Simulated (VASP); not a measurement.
# Vacuum and the quasiparticle gap of a sheet of AlN, part 2 of 5

How does the G0W0 gap of a single sheet of AlN depend on the vacuum between its repeats?

VASP 6.6.1, plane waves and PAW; the level of theory is named at each step.

So far. Step 2 (Relaxation): At PBE, with these data sets, the largest force is down to 0.0012 eV/Å. The lattice constant was typed and isn't relaxed: the sheet is compressed, by 19.8 N/m.

### 3. Ground state

This step: PBE; plane waves and PAW (Al_GW, N_GW) (VASP 6.6.1).

The orbitals come from a self-consistent PBE run with a tight EDIFF and a narrow smearing. KPOINTS_OPT adds the bands along a path, which shows whether the mesh holds the band edges.

Input file INCAR:

```
SYSTEM = AlN
PREC = Accurate
ENCUT = 450
EDIFF = 1E-08
NELM = 100
ISMEAR = 0
SIGMA = 0.01
LREAL = .FALSE.
ALGO = Normal
GGA = PE
NBANDS = 10
LORBIT = 11
LWAVE = .TRUE.
LCHARG = .FALSE.
KPAR = 8
```

Input file POSCAR:

```
AlN
1.0
    2.9192576153      0.0000000000      0.0000000000
   -1.4596288076      2.5281512550      0.0000000000
    0.0000000000      0.0000000000      8.0000000000
Al N
1 1
Direct
    0.3333333333      0.6666666667      0.5000312001
    0.6666666667      0.3333333333      0.4999687999
```

Input file KPOINTS:

```
Automatic mesh
0
Gamma
9 9 1
0 0 0
```

Input file KPOINTS_OPT:

```
Line mode
12
Line-mode
Reciprocal
  0.00000000   0.00000000   0.00000000 GAMMA
  0.50000000   0.00000000   0.00000000 M

  0.50000000   0.00000000   0.00000000 M
  0.33333333   0.33333333   0.00000000 K

  0.33333333   0.33333333   0.00000000 K
  0.00000000   0.00000000   0.00000000 GAMMA

  0.00000000   0.00000000   0.00000000 GAMMA
  0.00000000   0.00000000   0.50000000 A

  0.00000000   0.00000000   0.50000000 A
  0.50000000   0.00000000   0.50000000 L

  0.50000000   0.00000000   0.50000000 L
  0.33333333   0.33333333   0.50000000 H

  0.33333333   0.33333333   0.50000000 H
  0.00000000   0.00000000   0.50000000 A

  0.50000000   0.00000000   0.50000000 L
  0.50000000   0.00000000   0.00000000 M

  0.33333333   0.33333333   0.00000000 K
  0.33333333   0.33333333   0.50000000 H
```

Potentials, in the order of the species: Al_GW and N_GW (PBE family, release 64).

Run with:

```bash
mpirun -np 8 vasp_std
```

The log of the run:

```text
[banner, memory and clock lines left out]
running    8 mpi-ranks, on    1 nodes
 distrk:  each k-point on    1 cores,    8 groups
 distr:  one band on    1 cores,    1 groups

 POSCAR found type information on POSCAR AlN
 POSCAR found :  2 types and       2 ions
 [... a notice as in an earlier step ...]

 LDA part: xc-table for (Slater+PW92), standard interpolation
 POSCAR, INCAR and KPOINTS ok, starting setup
 FFT: planning ... GRIDC
 FFT: planning ... GRID_SOFT
 FFT: planning ... GRID
 WAVECAR not read
 entering main loop
       N       E                     dE             d eps       ncg     rms          rms(c)
DAV:   1     0.388301711163E+02    0.38830E+02   -0.31848E+03   240   0.547E+02
DAV:   2    -0.143615356723E+02   -0.53192E+02   -0.50571E+02   324   0.153E+02
DAV:   3    -0.181876688084E+02   -0.38261E+01   -0.38139E+01   308   0.470E+01
DAV:   4    -0.182231618165E+02   -0.35493E-01   -0.35486E-01   344   0.505E+00
DAV:   5    -0.182233952502E+02   -0.23343E-03   -0.23343E-03   320   0.366E-01    0.113E+01
DAV:   6    -0.136857087400E+02    0.45377E+01   -0.20939E+01   366   0.328E+01    0.280E+00
DAV:   7    -0.134724850007E+02    0.21322E+00   -0.30255E-01   294   0.294E+00    0.188E+00
DAV:   8    -0.133095863158E+02    0.16290E+00   -0.18471E-01   270   0.439E+00    0.341E-01
DAV:   9    -0.133008861667E+02    0.87001E-02   -0.13760E-01   328   0.181E+00    0.533E-01
DAV:  10    -0.132975970402E+02    0.32891E-02   -0.37811E-02   310   0.130E+00    0.126E-01
DAV:  11    -0.133014631055E+02   -0.38661E-02   -0.31479E-03   244   0.443E-01    0.783E-02
DAV:  12    -0.133024140278E+02   -0.95092E-03   -0.48505E-04   276   0.200E-01    0.150E-02
DAV:  13    -0.133024123588E+02    0.16690E-05   -0.33936E-05   260   0.353E-02    0.462E-03
DAV:  14    -0.133024239380E+02   -0.11579E-04   -0.49502E-06   278   0.167E-02    0.113E-03
DAV:  15    -0.133024242309E+02   -0.29290E-06   -0.17455E-07   318   0.292E-03    0.260E-04
DAV:  16    -0.133024243257E+02   -0.94855E-07   -0.30016E-08   288   0.907E-04    0.113E-04
DAV:  17    -0.133024243246E+02    0.11060E-08   -0.27743E-09   308   0.345E-04
   1 F= -.13302424E+02 E0= -.13302424E+02  d E =-.516355E-14
 Start KPOINTS_OPT (optional k-point list driver)
k-point batch [1-12\108]
       N       E                     dE             ncg
DAV:   1    -0.157877667264E+03   -0.19855E+04      240
DAV:   2    -0.587019698331E+03   -0.42914E+03      348
DAV:   3    -0.624583907835E+03   -0.37564E+02      278
DAV:   4    -0.624993507079E+03   -0.40960E+00      374
DAV:   5    -0.624997182130E+03   -0.36751E-02      286
DAV:   6    -0.624997212862E+03   -0.30732E-04      374
DAV:   7    -0.624997212924E+03   -0.61829E-07      296
DAV:   8    -0.624997212924E+03   -0.66370E-09      392
[...]
k-point batch [97-108\108]
       N       E                     dE             ncg
DAV:   1    -0.569126769944E+02   -0.41245E+04      240
DAV:   2    -0.610863917613E+03   -0.55395E+03      286
DAV:   3    -0.649815052907E+03   -0.38951E+02      424
DAV:   4    -0.649953113094E+03   -0.13806E+00      336
DAV:   5    -0.649953580710E+03   -0.46762E-03      380
DAV:   6    -0.649953582354E+03   -0.16437E-05      378
DAV:   7    -0.649953582361E+03   -0.68627E-08      402
 writing wavefunctions
```

Elapsed: 9.8 s, on 8 MPI ranks of Intel Xeon Platinum 8259CL at 2.50GHz (Skylake/Cascade Lake), shared host; peak memory 1.3 GiB.

From OUTCAR (step 3):

```text
The static configuration has the point symmetry C_3v.

 Found     12 irreducible k-points:

   k-points           NKPTS =     12   k-points in BZ     NKDIM =     12   number of bands    NBANDS=     10

   dimension x,y,z NGX =    20 NGY =   20 NGZ =   56
   dimension x,y,z NGXF=    40 NGYF=   40 NGZF=  112

   ENCUT  =  450.0 eV  33.07 Ry    5.75 a.u.   5.05  5.05 13.84*2*pi/ulx,y,z

   NELECT =       8.0000    total number of electrons

 E-fermi :  -1.8139

 k-point     1 :       0.0000    0.0000    0.0000
  band No.  band energies     occupation
      1     -16.0901      2.00000
      2      -4.5387      2.00000
      3      -2.2808      2.00000
      4      -2.2808      2.00000
      5       1.2713      0.00000
      6       4.4791      0.00000
      7       4.9273      0.00000
      8       9.8993      0.00000
      9      10.4896      0.00000
    ...

 k-point     2 :       0.1111   -0.0000    0.0000
  band No.  band energies     occupation
      1     -15.9230      2.00000
      2      -4.3423      2.00000
      3      -2.9387      2.00000
      4      -2.3759      2.00000
      5       1.6474      0.00000
      6       4.6150      0.00000
      7       5.3177      0.00000
      8       9.9963      0.00000
      9      10.2754      0.00000
    ...

  Total        8.8504506      8.8504506     -0.2348811      0.0000000     -0.0000000      0.0000000
  in kB      240.1654349    240.1654349     -6.3737223      0.0000000     -0.0000000      0.0000000
  external PRESSURE =     157.9857158 kB  Pullay stress =       0.0000000 kB

  energy-cutoff  :      450.00
  volume of cell :       59.04
      direct lattice vectors                 reciprocal lattice vectors
     2.919257615  0.000000000  0.000000000     0.342552845  0.197772977  0.000000000
    -1.459628808  2.528151255  0.000000000     0.000000000  0.395545954  0.000000000
     0.000000000  0.000000000  8.000000000     0.000000000  0.000000000  0.125000000

 POSITION                                       TOTAL-FORCE (eV/Angst)
 -----------------------------------------------------------------------------------
     -0.00000      1.68543      4.00025        -0.000000      0.000000     -0.001233
      1.45963      0.84272      3.99975         0.000000     -0.000000      0.001233
 -----------------------------------------------------------------------------------
    total drift:                                0.000002     -0.000001      0.000022

  FREE ENERGIE OF THE ION-ELECTRON SYSTEM (eV)
  ---------------------------------------------------
  free  energy   TOTEN  =       -13.3024243246 eV

  energy  without entropy=      -13.3024243246  energy(sigma->0) =      -13.30242432

 total charge
# of ion       s       p       d       tot
------------------------------------------
    1        0.518   0.716   0.314   1.549
    2        1.216   2.694   0.000   3.910
--------------------------------------------------
tot          1.735   3.410   0.314   5.459

[... 2 parts as in an earlier step ...]

[... 7 further parts left out ...]
```

This step gave:

| Property | Result |
| --- | --- |
| free energy (TOTEN) | -13.30 eV |
| Fermi energy | -1.814 eV |
| least gap on mesh and path | 3.134 eV |
| least direct gap on mesh and path | 3.552 eV |

The highest empty bands on the path are converged less tightly, to about 0.1 eV. Electronic bands along the path, in eV, zero at the valence-band top; v1 is the highest filled band, c1 the lowest empty one:

| point | v3 | v2 | v1 | c1 | c2 | c3 | c4 |
| --- | --- | --- | --- | --- | --- | --- | --- |
| Γ | -2.68 | -0.42 | -0.42 | 3.13 | 6.34 | 6.79 | 11.76 |
| M | -5.04 | -1.15 | -0.35 | 5.99 | 7.41 | 9.03 | 10.52 |
| K | -3.86 | -3.63 | 0.00 | 7.05 | 8.88 | 9.34 | 10.25 |
| Γ | -2.68 | -0.42 | -0.42 | 3.13 | 6.34 | 6.79 | 11.76 |
| A | -2.68 | -0.42 | -0.42 | 3.63 | 4.69 | 9.33 | 9.37 |
| L | -5.04 | -1.15 | -0.35 | 5.93 | 7.50 | 9.45 | 10.03 |
| H | -3.86 | -3.63 | 0.00 | 7.01 | 8.79 | 9.48 | 10.39 |
| A | -2.68 | -0.42 | -0.42 | 3.63 | 4.69 | 9.33 | 9.37 |
| jump to L | -5.04 | -1.15 | -0.35 | 5.93 | 7.50 | 9.45 | 10.03 |
| M | -5.04 | -1.15 | -0.35 | 5.99 | 7.41 | 9.03 | 10.52 |
| jump to K | -3.86 | -3.63 | 0.00 | 7.05 | 8.88 | 9.34 | 10.25 |
| H | -3.86 | -3.63 | 0.00 | 7.01 | 8.79 | 9.48 | 10.39 |

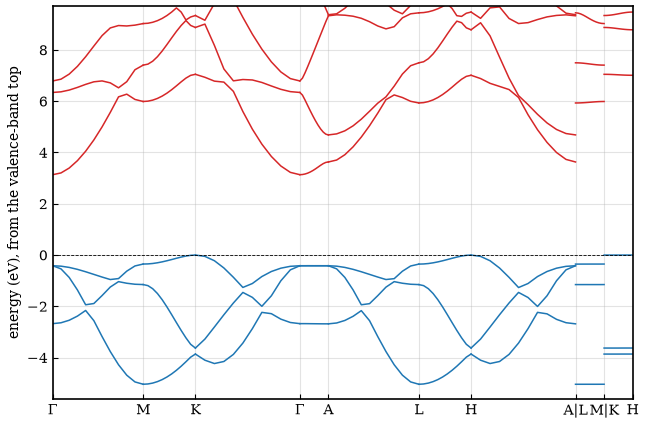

Electronic bands along the path; lines of filled and empty bands in two colours.

The cell has a gap of 3.13 eV on mesh and path; the in-plane stress times the cell height is +19.2 N/m (compression positive), so the typed lattice constant isn't this level's equilibrium.

### 4. Empty bands, box 8 Å

ALGO = Exact makes the empty bands from the converged ground state in one step. LOPTICS writes the k-derivatives of the orbitals (WAVEDER), which give the long-wavelength limit of the screening.

Input file INCAR:

```
SYSTEM = AlN
PREC = Accurate
ENCUT = 450
ISMEAR = 0
SIGMA = 0.01
LREAL = .FALSE.
GGA = PE
NBANDS = 120
ALGO = Exact
NELM = 1
LWAVE = .TRUE.
LCHARG = .FALSE.
LOPTICS = .TRUE.
NEDOS = 1000
CSHIFT = 0.1
```

POSCAR is that of step 3.

KPOINTS is that of step 3.

Run with:

```bash
mpirun -np 8 vasp_std
```

The log of the run:

```text
[banner, memory and clock lines left out]
running    8 mpi-ranks, on    1 nodes
 distrk:  each k-point on    8 cores,    1 groups
 distr:  one band on    1 cores,    8 groups

 POSCAR found type information on POSCAR AlN
 POSCAR found :  2 types and       2 ions
 [... a notice as in an earlier step ...]

 LDA part: xc-table for (Slater+PW92), standard interpolation
 found WAVECAR, reading the header
  number of bands has changed, file:    10 present:   120
  trying to continue reading WAVECAR, but it might fail
 POSCAR, INCAR and KPOINTS ok, starting setup
 FFT: planning ... GRIDC
 FFT: planning ... GRID_SOFT
 FFT: planning ... GRID
 reading WAVECAR
 random initialization beyond band           10
 the WAVECAR file was read successfully
 initial charge from wavefunction
 entering main loop
       N       E                     dE             d eps       ncg     rms          rms(c)
DIA:   1    -0.133024243253E+02   -0.13302E+02    0.00000E+00     0   0.000E+00
   1 F= -.13302424E+02 E0= -.13302424E+02  d E =-.643914E-18
 writing wavefunctions
 optical routines
 imaginary and real dielectric function
 recalculating local potential from charge density
 direction            1
 direction            2
 direction            3
```

Wall time 17 s (8 MPI ranks); peak memory 1.6 GiB; 2.1 min of CPU time.

OUTCAR, selected parts (step 4):

```text
The static configuration has the point symmetry C_3v.

 Found     12 irreducible k-points:

   k-points           NKPTS =     12   k-points in BZ     NKDIM =     12   number of bands    NBANDS=    120

   NELECT =       8.0000    total number of electrons

 E-fermi :  -1.8055

 k-point     1 :       0.0000    0.0000    0.0000
  band No.  band energies     occupation
      1     -16.0901      2.00000
      2      -4.5387      2.00000
      3      -2.2808      2.00000
      4      -2.2808      2.00000
      5       1.2714      0.00000
      6       4.4791      0.00000
      7       4.9276      0.00000
      8       9.8994      0.00000
      9      10.4896      0.00000
    ...

 k-point     2 :       0.1111   -0.0000    0.0000
  band No.  band energies     occupation
      1     -15.9230      2.00000
      2      -4.3423      2.00000
      3      -2.9387      2.00000
      4      -2.3759      2.00000
      5       1.6475      0.00000
      6       4.6150      0.00000
      7       5.3179      0.00000
      8       9.9964      0.00000
      9      10.2754      0.00000
    ...

  Total        8.8504652      8.8504652     -0.2348350      0.0000000      0.0000000     -0.0000000
  in kB      240.1658318    240.1658318     -6.3724728      0.0000000      0.0000000     -0.0000000
  external PRESSURE =     157.9863970 kB  Pullay stress =       0.0000000 kB

 POSITION                                       TOTAL-FORCE (eV/Angst)
 -----------------------------------------------------------------------------------
     -0.00000      1.68543      4.00025        -0.000000      0.000000     -0.001232
      1.45963      0.84272      3.99975         0.000000     -0.000000      0.001232
 -----------------------------------------------------------------------------------
    total drift:                                0.000002     -0.000001      0.000020

  FREE ENERGIE OF THE ION-ELECTRON SYSTEM (eV)
  ---------------------------------------------------
  free  energy   TOTEN  =       -13.3024243253 eV

  energy  without entropy=      -13.3024243253  energy(sigma->0) =      -13.30242433

 plasma frequency squared (from intraband transitions) (eV^2)
  --------------------------------------------------------------------------------------
       0.000       0.000       0.000
       0.000       0.000       0.000
       0.000       0.000       0.000

[... 8 parts as in an earlier step ...]

[... 4 further parts left out ...]
```

WAVECAR now holds 120 bands for 8 electrons.

(Part 2 of 5 ends here.)

[Lines on the potential files, build, host, timing and source positions are cut from VASP's logs without a mark.]

[Logs are printed without paths, hosts, clocks, repeated set-up lines and the standing remarks that a program may print on its own settings, such as how far it seeks lower states.]

[Hosts, paths, dates, database ids (printed as entryN), source tags and the programs' standing remarks are cut or masked in the printed files.]

[Pressures printed for these runs are not shown converged in the cutoff: they can be off by several GPa and have the wrong sign.]

[In band tables of VASP the shares of atoms and orbitals are scaled to a sum of 1 inside the atoms' spheres.]
